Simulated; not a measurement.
## WTe2/WTe2 (bilayer of trigonal-prismatic sheets, stacked parallel): converging the G0W0 gap

Aim: see how the G0W0 gap of WTe2/WTe2 (bilayer of trigonal-prismatic sheets, stacked parallel) on PBE moves with empty bands and screening cutoff, and what each rung costs.

Calculated with an electronic-structure code; G0W0 on PBE, plane waves, PAW; PAW set soft_1.

### Step 1. The starting structure

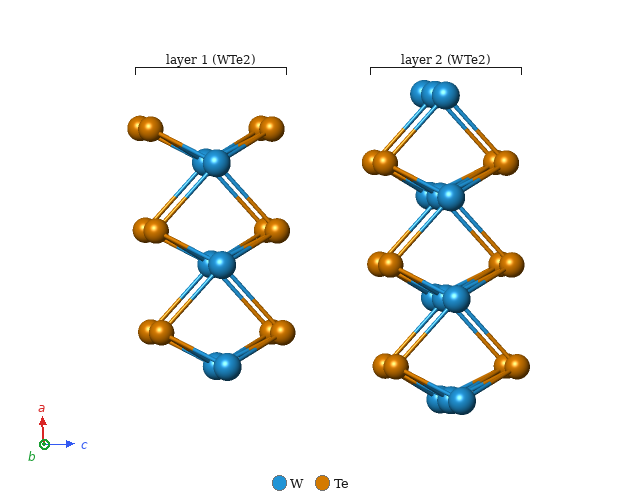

The cell as given, from the side, with the c axis across the page (tungsten blue, tellurium orange). 3×2×1 cells are drawn. Bonds to atoms that aren't drawn are left out. Some periodic images of atoms are drawn too.

The cell holds 6 atoms: 2 W and 4 Te. Cell: a = 3.509 Å, b = 3.509 Å, c = 44.300 Å, α = 90.0°, β = 90.0°, γ = 120.0°. Regions: layer 1 (WTe2), 3 atoms (1 W and 2 Te); layer 2 (WTe2), 3 atoms (1 W and 2 Te). Vacuum lies along c.

The structure was relaxed with PBE-D3(BJ). The runs that relaxed it are not among those shown. Spin-orbit coupling is left out unless a step names it. The Coulomb interaction is cut off across the vacuum.

### Step 2. 281 empty bands, screening to 41 eV

G0W0 replaces the xc potential by the self-energy, built once from these orbitals. Only a window of levels is corrected, while the sums run over the empty bands that the input names. This step takes PAW set soft_1 files.

The input, input.yaml:

```yaml
crystal:
  lattice:
    - [3.5092395537, 0.0, 0.0]
    - [-1.7546197768, 3.0390906015, 0.0]
    - [0.0, 0.0, 44.3]
  atoms:
    - { symbol: W, position: [0.3333333333, 0.6666666667, 0.4221862876] }
    - { symbol: Te, position: [0.6666666667, 0.3333333333, 0.4633510253] }
    - { symbol: Te, position: [0.6666666667, 0.3333333333, 0.3810605692] }
    - { symbol: W, position: [0.0, 0.0, 0.5777675803] }
    - { symbol: Te, position: [0.3333333333, 0.6666666667, 0.6189394308] }
    - { symbol: Te, position: [0.3333333333, 0.6666666667, 0.536686501] }
  periodic: [true, true, false]
kpoints:
  mp_grid: { grid: [6, 6, 1] }
hamiltonian:
  xc: pbe
  pseudopotentials: { kind: paw, paw: { folder: soft_1 } }
scf:
  occupations: { method: fixed }
gw:
  n_empty_bands: 281
  ecut_chi: 41
  qp_bands: [v2, c2]
  qp_kpoints: band_edges
  screening: { model: contour_deformation }
```

Command:

```
dft run input.yaml --threads 8 --pin off --max-ram 17510MiB --backend cpu --events-out ev --progress --plain --runs-dir out
```

Numbers of over 12 decimals in the logs are rounded to 6 here.

What it wrote:

```text
Engine: dft, x86_64-unknown-linux-gnu
Pseudopotentials: kind: paw
Pseudopotential: W, paw, valence charge 14, recommended cutoff 420 eV (normal), soft_1/W.paw
Pseudopotential: Te, paw, valence charge 16, recommended cutoff 420 eV (normal), soft_1/Te.paw
Functional definition: PBE
  parameter kappa = 0.804
  parameter beta = 0.066725
  exchange = pbe_x(kappa = kappa, mu = beta*pi^2/3)
  correlation = pbe_c(beta = beta)
Crystal: 6 atoms, lattice volume = 472.455 Å³
Basis set: ecut = 420 eV, 9179 PW (Γ)
Bands: 56, of which v1, the nominal top of the filled ones, is band 46 counted from 1 (45 counted from 0)
Symmetry: 6 space group operations
Space group: P3m1 (ITA 156), of the structure as read, at distance tolerance 7.8e-5 Å
k-points: 7 of 36 (time reversal used)
Non-local potential: W, projectors of the file, l = 0: 3, l = 1: 2, l = 2: 2, l = 3: 1
Non-local potential: Te, projectors of the file, l = 0: 2, l = 1: 2, l = 2: 2, l = 3: 1
PAW form: soft (Blöchl's): semilocal exchange-correlation on the pseudo side does not see the compensation charge
PAW one-centre angular grid: W, 590 points (default); XC on 64 Gauss nodes
PAW one-centre angular grid: Te, 590 points (default); XC on 64 Gauss nodes
Initial density: superposition of atomic densities (neutral atoms: chi_scale 0, normalization atom)
Initial wavefunctions: pseudopotential atomic-orbital guess
Functional: x = pbe(κ = 0.804, μ = 0.219515), c = pbe(β = 0.066725)
SCF iter   1: F=—  HF=-48693.129483 eV  |F-HF|=—  |Δ(HF+E_count)|=         —  Δρ=1.66e-2  dr2=4.68e0  ethr=3.10e-3  ⟨swp⟩=6.9  Hψ=1792  notcnv=0  defer=51
preconditioner: auto → Resta (q_TF=auto, 2.077 Å⁻¹)  ε∞=2.7  [insulator: Δε(μ)=0.796 eV  Ē_g=7.773 eV  n_scr=46 (ndim 8)  ℏωp=10.3 eV  f_vac=0.670  ε∞_Penn≈2.7  vacuum switching on, ρ_ref=4.4e-3 e/Å³]
SCF iter   2: F=—  HF=-48692.648399 eV  |F-HF|=—  |Δ(HF+E_count)|=   4.81e-1  Δρ=1.43e-2  dr2=2.10e0  ethr=3.10e-3  ⟨swp⟩=4.0  Hψ=750  notcnv=0  defer=48
SCF iter   3: F=—  HF=-48692.388841 eV  |F-HF|=—  |Δ(HF+E_count)|=   2.60e-1  Δρ=5.91e-3  dr2=3.27e-1  ethr=2.28e-3  ⟨swp⟩=3.6  Hψ=610  notcnv=0  defer=52
SCF iter   4: F=—  HF=-48692.343838 eV  |F-HF|=—  |Δ(HF+E_count)|=   4.50e-2  Δρ=2.20e-3  dr2=3.87e-2  ethr=3.55e-4  ⟨swp⟩=2.9  Hψ=622  notcnv=0  defer=56
SCF iter   5: F=—  HF=-48692.345282 eV  |F-HF|=—  |Δ(HF+E_count)|=   1.44e-3  Δρ=9.91e-4  dr2=4.52e-2  ethr=4.21e-5  ⟨swp⟩=4.6  Hψ=811  notcnv=0  defer=56
SCF iter   6: F=—  HF=-48692.342301 eV  |F-HF|=—  |Δ(HF+E_count)|=   2.98e-3  Δρ=4.63e-4  dr2=6.46e-4  ethr=4.21e-5  ⟨swp⟩=3.4  Hψ=563  notcnv=0  defer=56
SCF iter   7: F=—  HF=-48692.342414 eV  |F-HF|=—  |Δ(HF+E_count)|=   1.13e-4  Δρ=1.79e-4  dr2=1.60e-3  ethr=7.02e-7  ⟨swp⟩=4.0  Hψ=927  notcnv=0  defer=56
SCF iter   8: F=—  HF=-48692.342340 eV  |F-HF|=—  |Δ(HF+E_count)|=   7.43e-5  Δρ=1.17e-4  dr2=6.25e-4  ethr=7.02e-7  ⟨swp⟩=3.1  Hψ=565  notcnv=0  defer=52
SCF iter   9: F=—  HF=-48692.342287 eV  |F-HF|=—  |Δ(HF+E_count)|=   5.24e-5  Δρ=3.73e-5  dr2=2.40e-5  ethr=6.80e-7  ⟨swp⟩=2.7  Hψ=523  notcnv=0  defer=50
SCF iter  10: F=—  HF=-48692.342290 eV  |F-HF|=—  |Δ(HF+E_count)|=   2.13e-6  Δρ=3.45e-5  dr2=2.80e-5  ethr=2.61e-8  ⟨swp⟩=3.9  Hψ=840  notcnv=0  defer=48
SCF iter  11: F=—  HF=-48692.342287 eV  |F-HF|=—  |Δ(HF+E_count)|=   2.46e-6  Δρ=7.97e-6  dr2=2.80e-6  ethr=2.61e-8  ⟨swp⟩=2.7  Hψ=502  notcnv=0  defer=48
SCF iter  12: F=-48692.342287 eV  HF=-48692.342287 eV  |F-HF|=4.29e-8  |Δ(HF+E_count)|=   1.63e-7  Δρ=1.87e-6  dr2=5.70e-8  ethr=1.09e-10  ⟨swp⟩=21.7  Hψ=2901  notcnv=0
SCF 1 converged in 12 iterations: F = -48692.342287 eV  dr2 = 5.70e-8
  greatest PAW one-centre occupation: 0.999 electrons in one spin orbital (limit 2), on the W atom at site 0 (counted from 0), in its partial waves of l = 0
NSCF: frozen V_eff on 7 k-points
G₀W₀ screening: q 1/7
[... further progress lines ...]
SCF converged after 12 iterations
Free energy (F): -48692.342287 eV
Harris-Foulkes:  -48692.342287 eV  (|F-HF|=4.29e-8)
Internal energy: -48692.342287 eV  (E = F + TS)
E sigma→0 (E₀):  -48692.342287 eV
Fermi energy:    -4.597123 eV
--- Per-component energies (eV) ---
  E_band       = -2811.633012
  E_kinetic    = 1536.833619
  E_local      = -488810.905572  (includes V_loc(G=0)·N_el)
  E_nonlocal   = 216.547633
  E_hartree    = 243515.518192
  E_xc         = -1025.138992
  E_vxc        = -870.678358  (∫ρ·V_xc dr)
  E_paw        = -35844.364593  (= ΣΔE_a)
  E_vpaw       = -1914.566999  (= ΣTr[D̂ρ^β])
  E_aug_tail   = 0.000644  (compensation charges beyond the density's cutoff)
  E_ewald      = 231719.166782
  E_smearing   = -0.000000  (= −TS)
  E_closure    = 0.000000  (closes the sum)
  Σ components = -48692.342287   (vs F -48692.342287, Δ=0.00e0)
--- Band table (eV; the first three rows and the last of 7) ---
  k-point 0: bands = [... 42 lower, -5.4618, -5.4618, -5.4341, -4.6076, -1.5839 (-1.5839°), -1.5839 (-1.5839°), -1.4351 (-1.4351°), -1.4351 (-1.4351°), ... 6 higher]
  k-point 1: bands = [... 42 lower, -5.8923, -5.5832, -5.4305, -4.9810, -2.7120, -2.4848, -2.2833, -2.0677, ... 6 higher]
  k-point 2: bands = [... 42 lower, -5.9074, -5.7532, -5.4747, -5.3487, -3.1697, -2.8242, -2.7642, -2.6087, ... 6 higher]
  k-point 6: bands = [... 42 lower, -6.7131, -6.5795, -4.7009, -4.5971, -3.4906, -3.4204, -2.7848, -2.6623, ... 6 higher]
  ° read free of the cell's end (the report's vacuum.weakly_bound_levels)
--- G₀W₀: contour deformation, 7 samples at zero and on the imaginary axis and 1 off it, 36 q-points, 281 empty bands' worth ---
  eigenvalues of the whole cell's RPA ε∞ on this k-mesh (on a slab, of 1 + 4πα/V) = 1.2793, 6.9876, 6.9876; static W/v taken at q = 0 is 0.289288
  gw.qp_kpoints: band_edges: 7 of 7 stored k-points solved, in 1 pass; an edge of the gap read off the rows below is read off those points alone
    ik  band        ε_KS         Σx   Σc(E_QP)       V_xc       Z   E_QP_lin       E_QP  E_QP is
     0    45     -5.4341   -17.4384     1.2398   -16.3152  0.7186    -5.3181    -5.3175  root
     0    46     -4.6076   -18.1368     0.8625   -17.5363  0.7373    -4.3472    -4.3457  root
     0    47     -1.5839   -12.6439    -3.4318   -16.7527  0.7330    -0.8823    -0.9069  root
     0    48     -1.5839   -12.6439    -3.4318   -16.7527  0.7330    -0.8823    -0.9069  root
     1    45     -5.4305   -17.6942     1.3024   -16.5244  0.7220    -5.2985    -5.2979  root
     1    46     -4.9810   -17.9168     1.1301   -17.0025  0.7365    -4.7663    -4.7652  root
     1    47     -2.7120   -12.4140    -3.3325   -16.3165  0.7354    -2.1266    -2.1420  root
     1    48     -2.4848   -12.5361    -3.3965   -16.5343  0.7312    -1.8642    -1.8831  root
     2    45     -5.4747   -17.7045     1.5963   -16.2357  0.7344    -5.3478    -5.3472  root
     2    46     -5.3487   -17.8594     1.5347   -16.4762  0.7352    -5.1979    -5.1972  root
     2    47     -3.1697   -13.3452    -3.4462   -17.3695  0.7287    -2.5775    -2.5914  root
     2    48     -2.8242   -13.3584    -3.5752   -17.5381  0.7230    -2.2009    -2.2197  root
     3    45     -5.2161   -16.6080     1.5513   -15.1278  0.7479    -5.1451    -5.1449  root
     3    46     -5.0143   -16.7898     1.4844   -15.4147  0.7506    -4.9052    -4.9049  root
     3    47     -2.8392   -15.9664    -3.8310   -20.5254  0.7071    -2.0824    -2.1112  root
     3    48     -2.7642   -15.9365    -3.8328   -20.4976  0.7071    -2.0066    -2.0358  root
     4    45     -5.2754   -18.5483     1.2918   -17.4702  0.7235    -5.0630    -5.0617  root
     4    46     -5.2359   -18.6130     1.2920   -17.5377  0.7208    -5.0206    -5.0192  root
     4    47     -3.4589   -12.7838    -3.0673   -16.3815  0.7389    -2.9184    -2.9286  root
     4    48     -3.1551   -12.9899    -3.2127   -16.7839  0.7341    -2.5596    -2.5737  root
     5    45     -5.1052   -17.2943     0.9988   -16.4557  0.7275    -4.9457    -4.9450  root
     5    46     -4.9920   -17.4511     0.9830   -16.6473  0.7282    -4.8137    -4.8128  root
     5    47     -3.1581   -13.8924    -3.3519   -17.8285  0.7268    -2.5597    -2.5738  root
     5    48     -2.8094   -14.6603    -3.5900   -18.8965  0.7151    -2.1402    -2.1631  root
     6    45     -4.7009   -17.4815     0.6005   -17.0785  0.7258    -4.5043    -4.5034  root
     6    46     -4.5971   -17.6218     0.5792   -17.2591  0.7259    -4.3817    -4.3806  root
     6    47     -3.4906   -14.8287    -3.3707   -18.8768  0.7214    -2.7937    -2.8132  root
     6    48     -3.4204   -14.8613    -3.3449   -18.8847  0.7213    -2.7224    -2.7419  root
```

The job ended after 91 s (8 threads of Intel Xeon at 2.80GHz (Skylake/Cascade Lake), shared host; peak memory 6.1 GiB).

Numbers from this step:

| Property | Result |
| --- | --- |
| bands summed | 327 |
| plane waves in the screening matrix | 257 |
| q-points in the mesh | 36 |
| G0W0 gap on the mesh | 1.417 eV |
| k of the valence top | 0, 0, 0 |
| k of the conduction bottom | 0.1667, 0.1667, 0 |
| starting gap on the mesh | 1.107 eV |
| Z at the valence top | 0.7373 |
| Z at the conduction bottom | 0.7389 |
| least direct G0W0 gap on the computed points | 1.567 eV |

The gap on the mesh goes from 1.11 eV to 1.42 eV, a correction of +0.31 eV, though a band edge has moved to another state.

### Step 3. 696 empty bands, screening to 75 eV

Bands and screening cutoff are moved together, since each hides the error of the other.

Changes to input.yaml since step 2:

```diff
@@ -20,5 +20,6 @@
   occupations: { method: fixed }
+  convergence: { dr2_threshold: 1.0e-10 }
 gw:
-  n_empty_bands: 281
-  ecut_chi: 41
+  n_empty_bands: 696
+  ecut_chi: 75.0
   qp_bands: [v2, c2]
```

What it wrote:

```text
[...]
Crystal: 6 atoms, lattice volume = 472.455 Å³
Basis set: ecut = 420 eV, 9179 PW (Γ)
Bands: 56, of which v1, the nominal top of the filled ones, is band 46 counted from 1 (45 counted from 0)
Symmetry: 6 space group operations
[...]
k-points: 7 of 36 (time reversal used)
[...]
SCF iter   1: F=—  HF=-48693.129483 eV  |F-HF|=—  |Δ(HF+E_count)|=         —  Δρ=1.66e-2  dr2=4.68e0  ethr=3.10e-3  ⟨swp⟩=6.9  Hψ=1792  notcnv=0  defer=51
[...]
SCF iter  16: F=-48692.342287 eV  HF=-48692.342287 eV  |F-HF|=7.28e-12  |Δ(HF+E_count)|=  2.18e-10  Δρ=3.41e-8  dr2=1.69e-11  ethr=1.00e-12  ⟨swp⟩=22.0  Hψ=2424  notcnv=0
SCF 1 converged in 16 iterations: F = -48692.342287 eV  dr2 = 1.69e-11
[...]
NSCF: frozen V_eff on 7 k-points
G₀W₀ screening: q 1/7
[... further progress lines ...]
SCF converged after 16 iterations
Free energy (F): -48692.342287 eV
[...]
Internal energy: -48692.342287 eV  (E = F + TS)
E sigma→0 (E₀):  -48692.342287 eV
Fermi energy:    -4.597190 eV
[...]
--- Band table (eV; the first three rows and the last of 7) ---
  k-point 0: bands = [... 42 lower, -5.4618, -5.4618, -5.4341, -4.6077, -1.5840 (-1.5840°), -1.5840 (-1.5840°), -1.4352 (-1.4352°), -1.4352 (-1.4352°), ... 6 higher]
  k-point 1: bands = [... 42 lower, -5.8924, -5.5832, -5.4306, -4.9811, -2.7121, -2.4849, -2.2833, -2.0678, ... 6 higher]
  k-point 2: bands = [... 42 lower, -5.9075, -5.7533, -5.4748, -5.3488, -3.1697, -2.8242, -2.7643, -2.6087, ... 6 higher]
  k-point 6: bands = [... 42 lower, -6.7131, -6.5796, -4.7010, -4.5972, -3.4907, -3.4205, -2.7849, -2.6623, ... 6 higher]
  ° read free of the cell's end (the report's vacuum.weakly_bound_levels)
[...]
0    45     -5.4341   -17.4384     0.9759   -16.3151  0.7122    -5.5825    -5.5815  root
     0    46     -4.6077   -18.1368     0.5260   -17.5363  0.7304    -4.6823    -4.6822  root
     0    47     -1.5840   -12.6439    -3.7765   -16.7527  0.7263    -1.2466    -1.2517  root
     0    48     -1.5840   -12.6439    -3.7765   -16.7527  0.7263    -1.2466    -1.2517  root
     1    45     -5.4306   -17.6941     1.0226   -16.5242  0.7154    -5.5786    -5.5779  root
     1    46     -4.9811   -17.9168     0.8010   -17.0025  0.7300    -5.0947    -5.0944  root
     1    47     -2.7121   -12.4141    -3.6323   -16.3166  0.7288    -2.4390    -2.4418  root
     1    48     -2.4849   -12.5361    -3.6926   -16.5343  0.7245    -2.1751    -2.1793  root
[...]
6    45     -4.7010   -17.4815     0.3147   -17.0785  0.7192    -4.7895    -4.7893  root
     6    46     -4.5972   -17.6218     0.2874   -17.2592  0.7192    -4.6725    -4.6723  root
     6    47     -3.4907   -14.8287    -3.6766   -18.8768  0.7128    -3.1145    -3.1192  root
     6    48     -3.4205   -14.8613    -3.6515   -18.8847  0.7128    -3.0440    -3.0486  root
```

It took 8.8 min on 8 threads; peak memory 15 GiB.

Numbers from this step:

```yaml
bands_summed: 742
plane_waves_in_the_screening_matrix: 753
q_points_in_the_mesh: 36
g0w0_gap_on_the_mesh: 1.468 eV
k_of_the_valence_top: 0.3333, 0.3333, 0
k_of_the_conduction_bottom: 0.1667, 0.1667, 0
starting_gap_on_the_mesh: 1.107 eV
z_at_the_valence_top: 0.7192
z_at_the_conduction_bottom: 0.7327
least_direct_g0w0_gap_on_the_computed_points: 1.553 eV
```

Against the run with 6×6×1 mesh, 281 empty bands, screening to 41 eV, PAW set soft_1 files, the gap moves by +0.05 eV.

### Step 4. Convergence and cost

Times are wall times on 8 threads of Intel Xeon at 2.80GHz (Skylake/Cascade Lake), shared host, good to a factor of about two.

```csv
mesh,files,frequency,bands summed,cutoff (eV),start (eV),G0W0 (eV),time,host memory (GiB)
6×6×1,PAW set soft_1,contour deformation,327,41,1.107,1.417,91 s,6.1
6×6×1,PAW set soft_1,contour deformation,742,75,1.107,1.468,8.8 min,15
```

The parts of the quasiparticle energy at the two band edges (eV; QP = start + Σx + Σc − Vxc):

```csv
run,edge,start,Σx,Σc,Vxc,Z,QP
327 bands,valence top,-4.61,-18.14,0.86,-17.54,0.74,-4.35
327 bands,conduction bottom,-3.46,-12.78,-3.07,-16.38,0.74,-2.93
742 bands,valence top,-4.60,-17.62,0.29,-17.26,0.72,-4.67
742 bands,conduction bottom,-3.46,-12.78,-3.34,-16.38,0.73,-3.20
```

 Where G0W0 reorders the edges (327 bands and 742 bands), the two states listed lie further apart at the start than the starting gap.

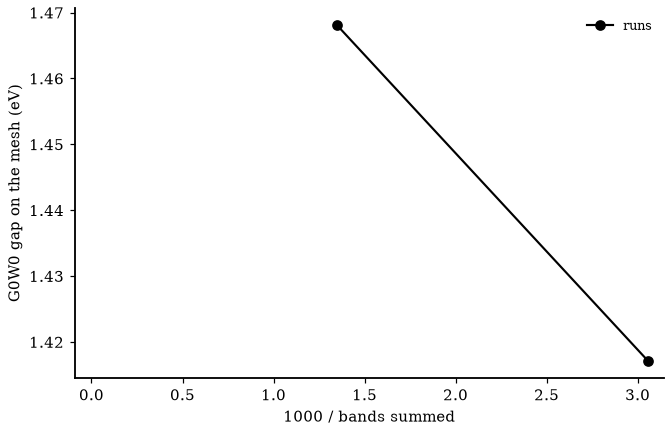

The gap against one over the number of bands.

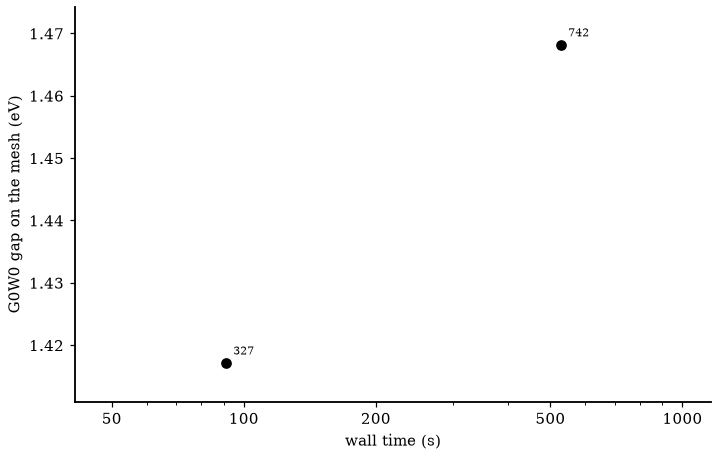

Result against wall time.

### Step 5. Results

```
327 bands, 41 eV : 1.417 eV
742 bands, 75 eV : 1.468 eV
mesh and start   : 6×6×1, PBE
```

**Reading.** From 327 to 742 bands the gap moves by +0.05 eV while the time grows 5.8-fold. The states at the edges change along the series or lie close to crossing, so no limit is drawn from it. The 6×6×1 mesh misses a band edge: over a band path and its finer mesh (run apart) the PBE gap is 1.04 eV, so the G0W0 gap over the zone may lie about 0.06 eV below its value on the mesh. The mesh in the plane is coarse for a sheet; gap and any exciton binding can still move on denser ones. The many-body steps are scalar-relativistic: spin-orbit coupling is not in them.

[Paths, hosts, dates, memory and timing lines, banners, echoed tables and standing remarks are left out of the program output.]

[Logs are printed without paths, hosts, clocks, repeated set-up lines and the standing remarks that a program may print on its own settings, such as how far it seeks lower states.]

[Runs of the session that timed out or met a known fault of the program may be left out.]

[Cells called generated may have been cut or substituted from an entry of the Crystallography Open Database or the Materials Project.]

[Hosts, paths, dates, database ids (printed as entryN), source tags and the programs' standing remarks are cut or masked in the printed files.]
